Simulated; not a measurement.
# How settings change the result for generalised stacking fault on (111) (glide set) of a Ge-Sn solid solution (48 atoms), part 3 of 3

One fixed geometry of generalised stacking fault on (111) (glide set) of a Ge-Sn solid solution (48 atoms) is solved on a ladder of settings. A setting counts as converged where the r.m.s. difference of forces stays under 1 % of the r.m.s. force.

Kohn-Sham DFT, PBE, PAW (set soft_2), plane waves.

The cell: 34 Ge and 14 Sn. The host structure and its lattice constant were typed by rule, without a check against the phase diagram.

So far. Step 9 (Dispersion D3(BJ)): Forces differ from the reference by 53 meV/Å r.m.s., 5.0 % of their size; the pressure by -1.7 GPa. Step 10 (Spin polarised): Forces differ from the reference by 0.01 meV/Å r.m.s., 9.0e-4 % of their size. It took 3 min and 17 cycles; the reference's time can't be set against it, since the two runs asked for unlike analyses. The run ended on the unpolarised solution; from a start without moments that doesn't show that none is preferred.

## 11. Another try, on a changed input

The input is spoilt on purpose; the run shows how that looks.

Input file input.yaml:

```yaml
crystal:
  lattice:
    - [8.33424, 0.0, 0.0]
    - [0.0, 7.21767, 0.0]
    - [3.81983, 0.0, 20.51464]
  atoms:
    [... the 48 atom lines of step 2 ...]
kpoints:
  mp_grid: { grid: [2, 2, 1] }
hamiltonian:
  xc: pbe
scf:
  occupations: { method: gaussian, width: 0.05 }
  max_iter: 60
output:
  forces: true
basis:
  ecutrho_ratio: 1
```

Run with:

```bash
dft run input.yaml --threads 4 --pin off --max-ram 8192MiB --backend cpu --events-out ev --progress --plain --runs-dir out
```

Numbers of over 12 decimals in the logs are rounded to 6 here.

Output:

```text
Warning: basis.ecutrho_ratio = 1 (ecutrho = 420 eV) is below the records' recommended 1680 eV
settings of this run that can trade accuracy for cost: basis.ecutrho_ratio < 4 [...]
[...]
Crystal: 48 atoms, lattice volume = 1234.033 Å³
Basis set: ecut = 420 eV, 24073 PW (Γ), exchange–correlation on 96×80×216 points (8 copies of the dense FFT grid, shifted against one another)
Bands: 384, of which v1, the nominal top of the filled ones, is band 336 counted from 1 (335 counted from 0)
Symmetry: 1 space group operations
[...]
k-points: 4
[...]
SCF iter   1: F=—  HF=-230450.082561 eV  |F-HF|=—  |Δ(HF+E_count)|=         —  Δρ=3.59e-3  dr2=1.05e-1  ethr=1.77e-3  ⟨swp⟩=6.2  Hψ=6622  notcnv=0  defer=1
[...]
SCF iter   7: F=-230450.035225 eV  HF=-230450.035225 eV  |F-HF|=2.77e-7  |Δ(HF+E_count)|=   1.63e-6  Δρ=3.37e-6  dr2=1.40e-7  ethr=1.49e-10  ⟨swp⟩=4.0  Hψ=4623  notcnv=0
SCF 1 converged in 7 iterations: F = -230450.035225 eV  dr2 = 1.40e-7
[...]
SCF converged after 7 iterations
Free energy (F): -230450.035225 eV
[...]
Internal energy: -230450.022299 eV  (E = F + TS)
E sigma→0 (E₀):  -230450.028762 eV
Entropy (-TS):   -0.012926 eV (-0.269 meV/atom)
Fermi energy:    8.465102 eV
[...]
--- Forces (eV/Å), atoms counted from 1 ---
  atom   1  Ge     2.00515206    -2.10343341    -1.27621679
  atom   2  Sn     1.39887148    -0.63880421    -1.24188165
  atom   3  Sn    -1.71254682     0.66098951     1.00433804
  atom   4  Ge     1.31797426     0.52601690     0.95475126
  atom   5  Sn     3.09085265     0.10762184     1.32890306
  atom   6  Ge    -1.54583863     0.91355046    -0.23681532
  atom   7  Ge     2.44191208    -1.24713880     0.93974913
  atom   8  Ge    -1.43604997    -0.84360283    -1.88050610
  atom   9  Ge     3.79603140    -2.69588789     1.29051658
  atom  10  Ge    -0.95790964    -1.03027436    -2.90372764
  atom  11  Sn    -1.30679997    -0.83523124     0.70910280
  atom  12  Ge     1.94910180    -0.67581785     0.46975147
  atom  13  Sn     0.25116754    -0.02777094    -1.82448094
  atom  14  Sn     0.13584086     0.06792087     1.74130327
[...]
atom  47  Ge    -0.35277948     0.42353274     0.67786832
  atom  48  Ge    -2.81589024     1.76464989     0.35888424
  max |Σ_I F_I| component: 2.28e-4 eV/Å
settings of this run that can trade accuracy for cost: basis.ecutrho_ratio < 4 [...]
```

Run time: 45 s. Hardware: 4 threads of Arm Neoverse V1, shared host; peak memory 6.1 GiB; 2.9 min of CPU time.

The SCF closed, but on a changed input, so its numbers are not taken as the system's.

The change made on purpose: basis.ecutrho_ratio = 1.

Against the plane-wave single point:

```
r.m.s. difference of force components : 486 meV/Å
longest difference of force vectors   : 2029 meV/Å
force difference over r.m.s. force    : 45.9 %
```

## 12. What each setting buys

Each row is set against the plane-wave reference (Kohn-Sham DFT, PBE, PAW (set soft_2), plane waves; r.m.s. force component 1.06 eV/Å). Energies are set beside the reference only for runs with its functional, potentials and electron count. The program adds a Pulay correction for the finite basis to its stress, so pressure follows the cutoff otherwise than in a code without one. Times are for 4 threads of Arm Neoverse V1, shared host. The reference's time includes the DOS, ELF and grids, which some other runs skip.

```csv
run,"Δ force, r.m.s. (meV/Å)",share of r.m.s. force (%),Δ energy (meV/atom),Δ pressure (GPa),cycles,time,host memory (GiB)
reference,-,-,-,-,8,2 min,5.4
cutoff 250 eV,32.6,3.08,1033,-0.868,9,61 s,4.1
functional PBEsol,40.4,3.82,-,-2.76,8,1.9 min,5.4
support functions medium,0.417,0.0394,-1.36,5.0e-4,12,2.8 min,2.6
Γ point alone,257,24.3,269,2.29,12,25 s,1.7
support functions low,0.433,0.0409,-1.36,0.0017,11,2.5 min,2.6
functional revPBE,22.9,2.16,-,1.17,8,1.8 min,5.4
dispersion D3(BJ),53.3,5.03,-,-1.69,8,1.7 min,5.4
spin polarised §,0.01,9.0e-4,0,0,17,3 min,6.2
```

§ No starting moments were typed, so this run doesn't test for magnetism.

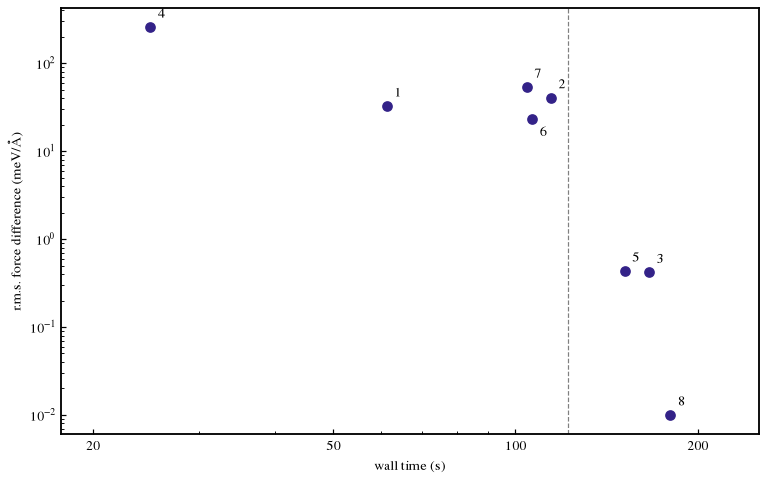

Force difference from the reference against wall time; the dashed line marks the reference's time. Points: 1 cutoff 250 eV; 2 functional PBEsol; 3 support functions medium; 4 Γ point alone; 5 support functions low; 6 functional revPBE; 7 dispersion D3(BJ); 8 spin polarised.

## 13. What the reference run shows

With the settings judged, the reference run is read for its physics.

Length of the force by element:

```csv
element,coordination,atoms,mean length of the force (eV/Å),spread,least,most
Ge,all,34,1.43,1.01,0.0675,4.83
Sn,all,14,1.83,0.836,0.094,3.33
```

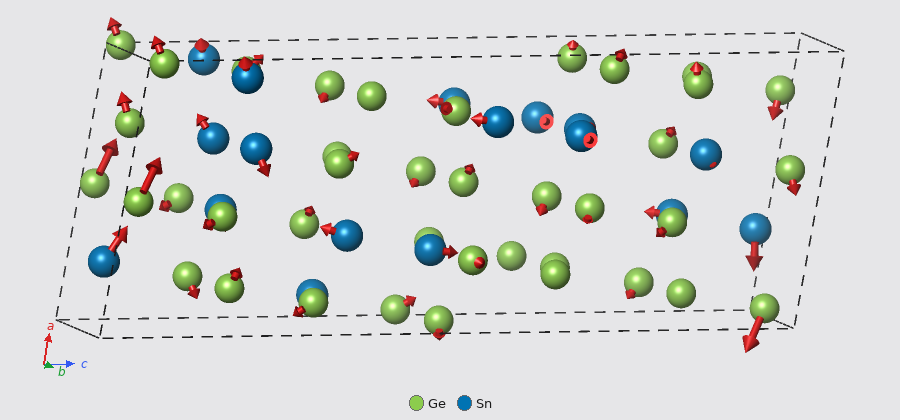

Forces as arrows; the longest in the cell is 4.83 eV/Å. Some periodic images of atoms are drawn too.

Löwdin charges by element (they lack the spilled electrons, 0.023 e an atom on average):

```csv
element,coordination,atoms,mean charge (e),spread,least,most
Ge,all,34,-0.066,0.0605,-0.210,0.0282
Sn,all,14,0.239,0.0514,0.160,0.331
```

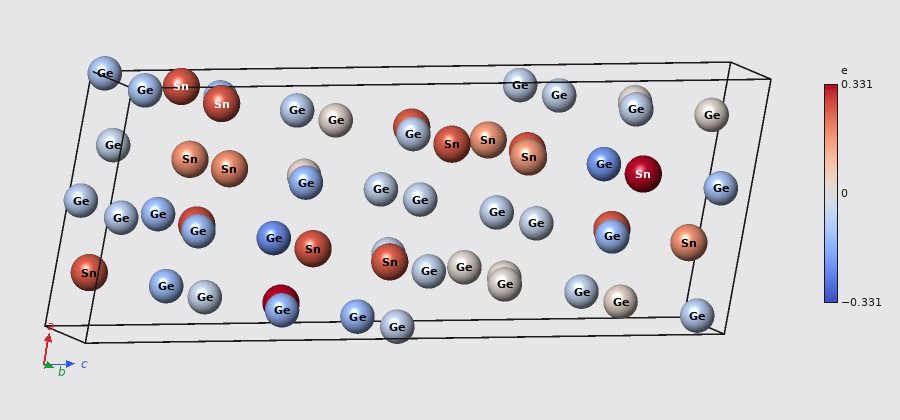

Atoms coloured by Löwdin charge. Some periodic images of atoms are drawn too.

Charge against the make-up of the first shell:

```csv
Sn neighbours of Ge,atoms,mean charge (e)
0,7,0.022
1,16,-0.055
2,9,-0.122
3,2,-0.204
```

Density of states as counts of states in windows of 1 eV (from the Fermi level), total and the larger projections:

```csv
from (eV),to (eV),total,Ge p,Sn p,Ge s,Sn s
-18,-13,0.0,0.0,0.0,0.0,0.0
-13,-12,0.5,0.0,0.0,0.3,0.2
-12,-11,9.4,1.2,0.7,5.4,2.1
-11,-10,16.8,2.7,1.5,9.5,2.9
-10,-9,18.1,3.4,1.7,9.7,3.1
-9,-8,6.2,1.4,0.7,3.0,1.0
-8,-7,19.1,5.4,2.7,8.2,2.5
-7,-6,11.3,3.6,1.6,4.1,2.0
-6,-5,6.6,2.3,0.9,2.1,1.2
-5,-4,7.8,3.5,1.7,1.7,0.9
-4,-3,30.2,19.9,7.8,1.5,0.8
-3,-2,32.1,23.2,7.8,0.6,0.3
-2,-1,26.6,19.3,6.4,0.5,0.2
-1,0,7.4,4.9,1.7,0.6,0.2
0,1,10.8,4.8,2.0,3.0,0.6
1,2,26.9,13.0,4.8,5.4,1.8
2,3,28.2,14.3,5.0,3.9,2.4
3,4,31.3,17.9,6.4,1.8,1.1
```

Between -25 and -18 eV lie 480 more states.

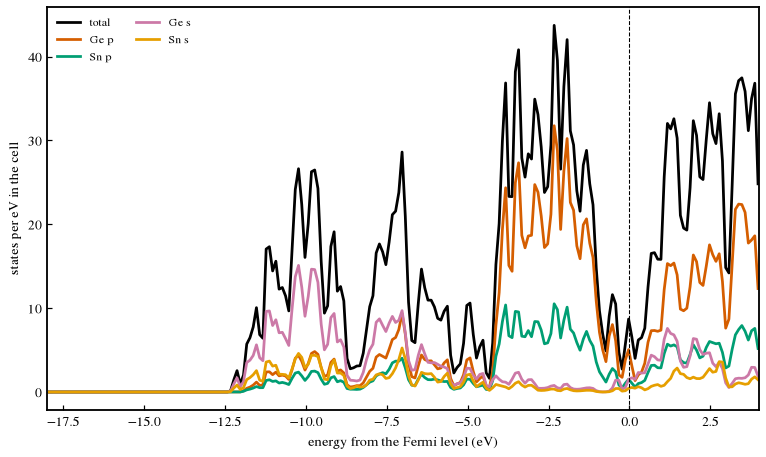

Total and projected density of states, with the broadening of the input.

The levels nearest the highest filled one (over half full), pooled over k-points and spins:

```csv
level less the highest filled one (eV),occupation
-0.429,2
-0.389,2
-0.330,2
-0.126,2
-0.0155,1.82
0,1.64
0.0544,0.528
0.120,0.013
0.279,0
0.363,0
0.384,0
0.526,0
```

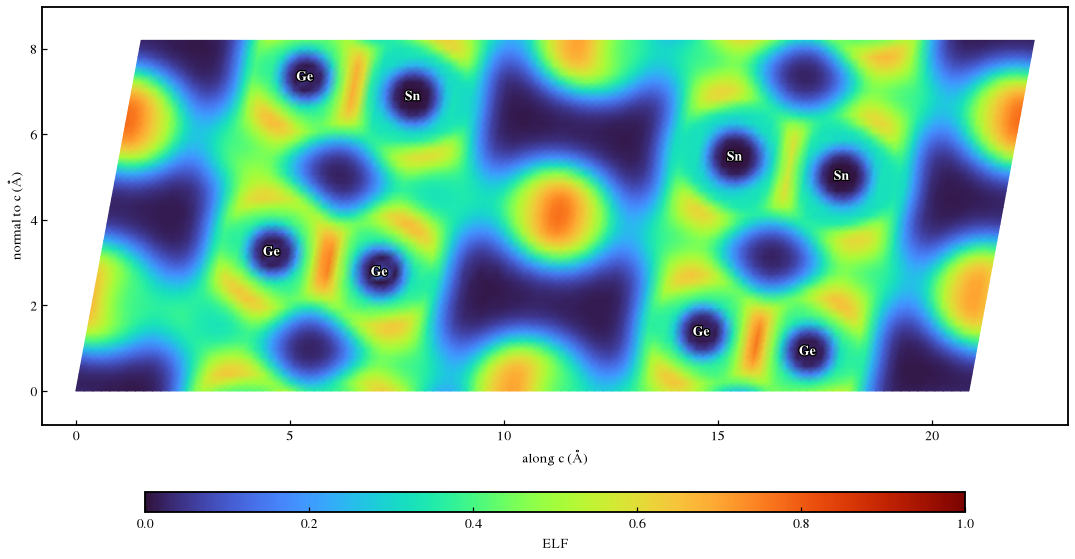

ELF in the ca plane at fractional y = 0.000, with atoms of Ge and Sn within 0.2 Å of it. It is the smooth field of the valence electrons, not physical close to the nuclei. The map starts off the cell's origin, so that atoms lie inside it.

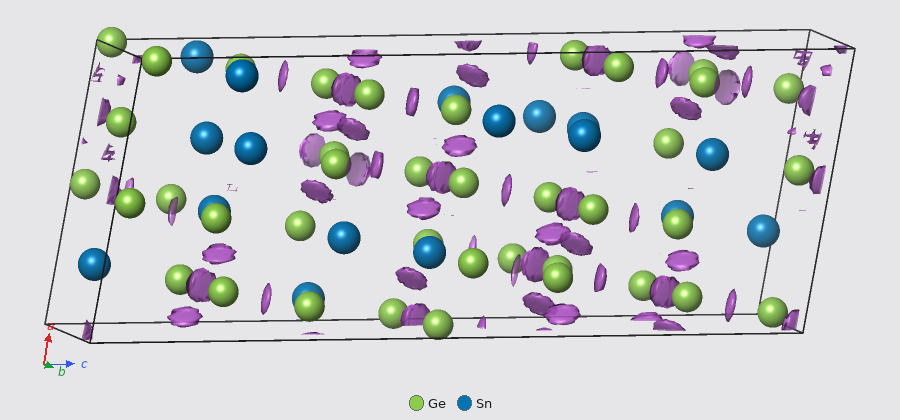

Surface of ELF = 0.71.

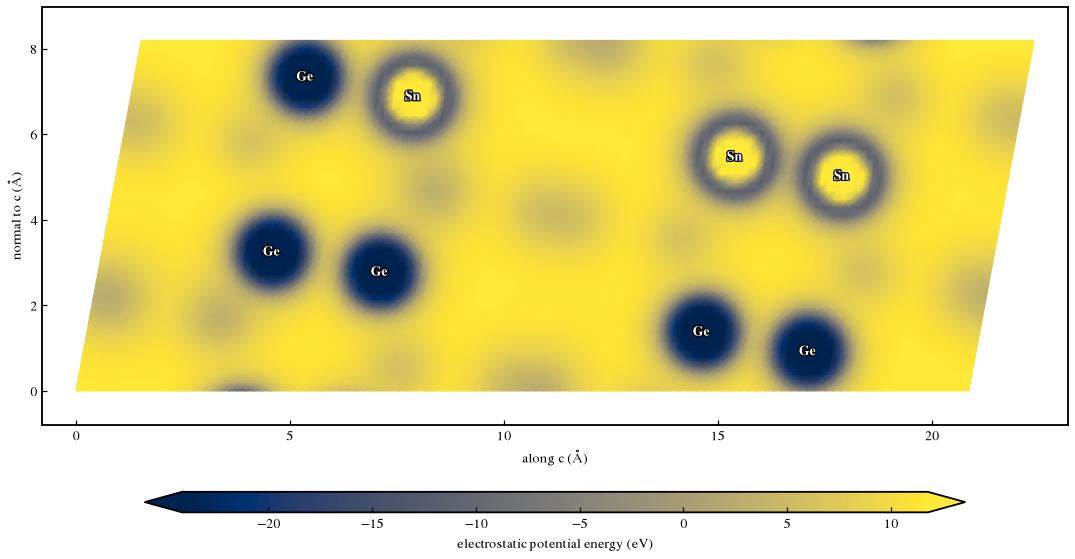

Electrostatic potential energy in the ca plane at fractional y = 0.000, with atoms of Ge and Sn within 0.2 Å of it. With pseudopotentials it is smooth inside the atoms' cores, unlike the true potential. The map starts off the cell's origin, so that atoms lie inside it.

Mean Löwdin charges: Ge -0.07, Sn +0.24 e. Charges this small depend on the projection, at times even in sign. The charge on Ge changes by -0.073 e for each Sn neighbour that takes the place of another kind, on average.

## 14. Local order

These statistics describe the geometry on which the runs were made.

Density 5.56 g/cm³, 25.71 Å³ an atom.

g(r), total and by pair (bins of 0.2 Å):

```csv
r (Å),total,Ge-Ge,Ge-Sn,Sn-Sn
2.30,0.32,0.31,0.38,0.00
2.50,5.55,5.45,5.70,5.40
2.70,0.19,0.25,0.00,0.72
2.90,0.21,0.21,0.25,0.00
3.10,0.00,0.00,0.00,0.00
3.30,0.00,0.00,0.00,0.00
3.50,0.00,0.00,0.00,0.00
3.70,0.00,0.00,0.00,0.00
3.90,0.00,0.00,0.00,0.00
4.10,6.58,6.35,7.25,4.61
4.30,0.31,0.28,0.34,0.28
4.50,0.15,0.13,0.11,0.51
4.70,0.08,0.08,0.10,0.00
4.90,4.84,4.71,5.15,4.20
5.10,0.21,0.19,0.27,0.00
5.30,0.00,0.00,0.00,0.00
5.50,0.00,0.00,0.00,0.00
5.70,0.10,0.08,0.13,0.16
5.90,1.57,1.66,1.42,1.73
6.10,0.11,0.11,0.14,0.00
6.30,0.34,0.32,0.34,0.50
6.50,2.41,2.38,2.49,2.19
6.70,0.19,0.19,0.18,0.23
6.90,0.07,0.07,0.04,0.21
7.10,0.44,0.36,0.50,0.59
7.30,3.94,4.22,3.47,4.60
7.50,0.39,0.35,0.42,0.45
7.70,2.45,2.46,2.41,2.56
```

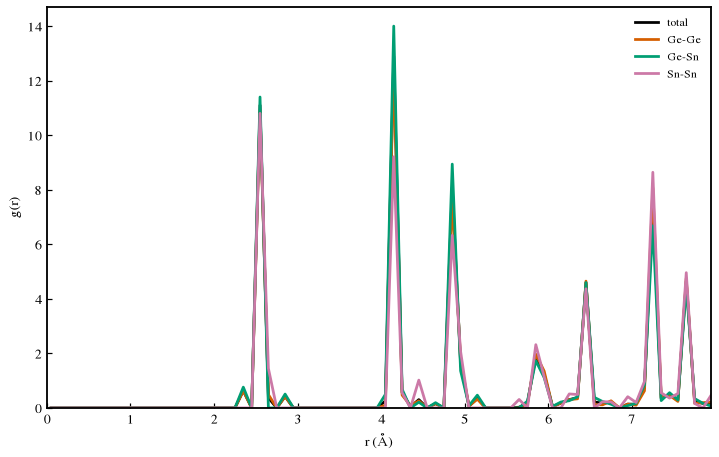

Pair distribution functions.

Bonds by pair of elements; cutoffs follow the first minimum of g(r), held within bounds set by covalent radii, and pairs that aren't listed don't count as bonded:

```csv
pair A-B,cutoff (Å),bonds,mean length (Å),spread (Å),shortest (Å),B about A,A about B
Ge-Ge,3.18,48,2.56,0.08,2.33,2.82,2.82
Ge-Sn,3.23,40,2.56,0.087,2.31,1.18,2.86
Sn-Sn,2.84,8,2.56,0.019,2.54,1.14,1.14
```

How many atoms have how many bonded neighbours:

```csv
element,mean,4
Ge,4,34
Sn,4,14
```

Bond angles, per cent of each kind in bins of 5°:

```csv
angle (°),Ge-Ge-Ge,Ge-Ge-Sn,Ge-Sn-Sn,Ge-Sn-Ge,Sn-Ge-Sn
95–100,4.0,2.2,5.0,0.0,0.0
100–105,0.0,0.0,0.0,0.0,0.0
105–110,79.8,77.8,77.5,95.0,100.0
110–115,12.1,17.8,12.5,5.0,0.0
115–120,4.0,2.2,5.0,0.0,0.0
```

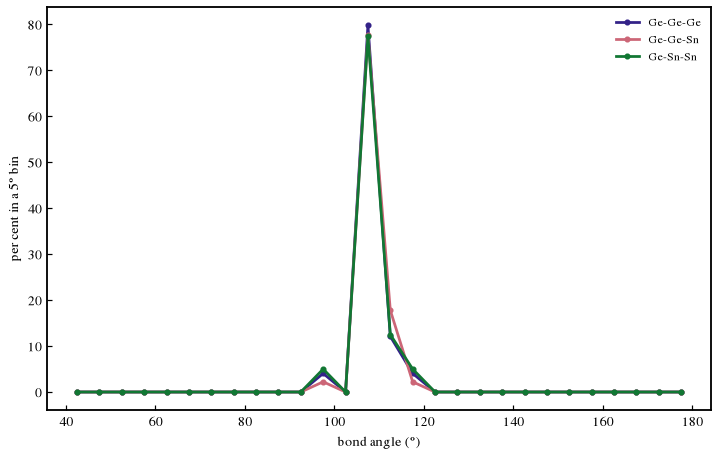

Distributions of the most common bond angles.

Bond angles (no mean is given where the spread exceeds 20°):

```csv
angle,count,mean (°),spread (°)
Ge-Ge-Ge,99,109,2.5
Ge-Ge-Sn,90,110,2.1
Ge-Sn-Sn,40,109,2.8
Ge-Sn-Ge,40,109,0.9
Sn-Ge-Sn,15,110,0.4
```

Rings of the network by King's shortest-path rule, up to 12 atoms, one path for each pair of neighbours; H, halogens, alkali and alkaline-earth atoms are left out, and the last column divides by all other atoms, bonded or not:

```csv
ring size (atoms),rings,per network atom
6,95,1.98
```

First main peaks of g(r), for some of the pairs, lie near 2.56 Å (Ge-Ge), 2.55 Å (Ge-Sn) and 2.56 Å (Sn-Sn). By these cutoffs all Ge atoms have 4 and all Sn atoms have 4 bonded neighbours. The Ge-Ge-Ge angle averages 109° with a spread of 2°. All rings counted have 6 atoms.

The surroundings of Ge9, which bears the longest force, nearest first, numbered as they follow in the input and with coordinates relative to it.

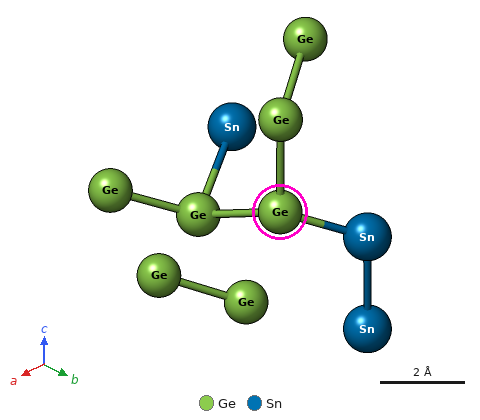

The atoms of the table, within 4.2 Å (arrows a, b, c point along x, y, z); some may hide others; the central atom is ringed.

```csv
atom,x,y,z,distance (Å),bonds,Löwdin charge (e),Fx,Fy,Fz (eV/Å)
Ge9,0.00,0.00,0.00,0.00,4,-0.07,4.08,-2.08,1.55
Sn40,-1.74,1.21,-0.93,2.31,4,0.17,-3.26,-0.09,0.48
Ge10,0.00,0.01,2.56,2.56,4,-0.12,-0.92,-0.84,-0.88
Ge46,0.32,-2.40,-0.92,2.59,4,-0.10,-1.53,0.87,0.50
Ge48,2.44,1.22,-0.95,2.89,4,0.02,-2.18,0.69,-0.29
Sn39,-1.75,1.20,-3.48,4.08,4,0.25,-0.09,-0.06,-1.71
Sn5,-2.08,-3.59,-0.01,4.15,4,0.25,3.06,0.14,1.31
Ge1,2.10,-3.59,0.01,4.16,4,-0.05,2.07,-0.68,-0.88
Ge21,4.16,0.00,0.02,4.16,4,-0.10,1.74,-0.88,-0.87
Ge7,-2.11,-1.20,3.39,4.17,4,-0.05,1.31,-0.74,0.53
```

The column of bonds counts only the pairs Ge-Ge within 3.18 Å, Ge-Sn within 3.23 Å, Sn-Sn within 2.84 Å; other neighbours, such as metal atoms beside each other in a compound, aren't counted, and periodic images can show an atom twice.

## 15. What came out

```json
{
  "free energy per atom": "-4799.1362 eV/atom",
  "density": "5.559 g/cm³",
  "pressure": "5.836 GPa",
  "r.m.s. force component": "1.059 eV/Å",
  "wall time of the 10 DFT runs": "18 min"
}
```

What this shows: No finished run tests a higher cutoff or a denser k-mesh on its own, so convergence there is open, and in a cell without a clear gap sampling can be the largest error. Of the numerical variants, support functions medium (0.039 %) and support functions low (0.041 %) stay within 1 % of the reference; cutoff 250 eV (3.1 %) and Γ point alone (24 %) lie over 1 %. Among the changes of functional, dispersion, potentials or spin set against this reference that can be judged, dispersion D3(BJ) moves the forces most, by 53 meV/Å r.m.s. (5.0 %). Left aside here: spin polarised (0.01 meV/Å). At 48 atoms the fastest of the runs at a preset level, support functions low, takes roughly 1.2 times the time of plane waves (whose run also made extra analyses, so the like-for-like ratio is larger), in 11 SCF cycles against 8. Differences between support functions and plane waves include what basis error the plane-wave run still has.

Counting bands leaves a spacing of only 0.054 eV (on the run's k-points), which the smearing bridges: 3 levels are partly filled by over 2 %, so a gap, if any, is small at this level. With the cutoffs above, all Ge atoms have 4 and all Sn atoms have 4 bonded neighbours.

What to keep in mind: In the spin-polarised runs the search for a state of lower energy was switched off. The geometry was built by rule, was displaced at random and isn't relaxed at this level: its force components are 1.1 eV/Å r.m.s. The pressure of 5.8 GPa belongs to a cell and atoms that aren't relaxed at this level.

[Logs are printed without paths, hosts, clocks, repeated set-up lines and the standing remarks that a program may print on its own settings, such as how far it seeks lower states.]

[Hosts, paths, dates, database ids (printed as entryN), source tags and the programs' standing remarks are cut or masked in the printed files.]
